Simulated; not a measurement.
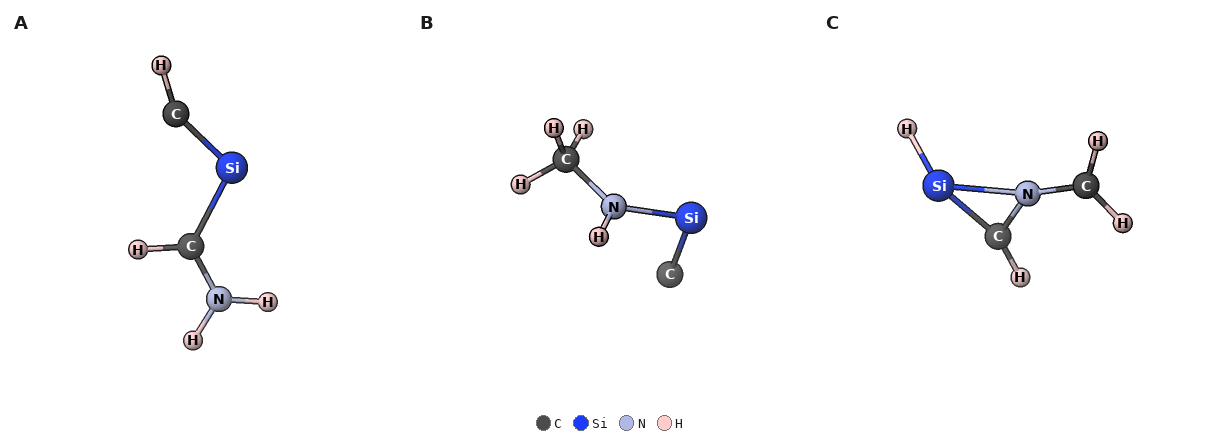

3 stationary structures of one formula. The species has charge +1 and is a spin singlet. Geometries: PBE-D4/def2-SVP. Electronic energies: PBE-D4/def2-SVP, without zero-point energy. No frequency run is at hand to confirm each as a minimum. Each is one conformer, not always the lowest.

### Which is lowest in energy, and by how much?

C is lowest (C1); A lies 67.0 kJ/mol above it (Cs), B lies 345.2 kJ/mol above it (C1).

Run times: 3 timed runs behind this (inputs of 8 atoms) needed 7 to 41 s of wall time each, on 2 threads of Arm Neoverse V1. The hosts were shared with other jobs. The program was a development build.
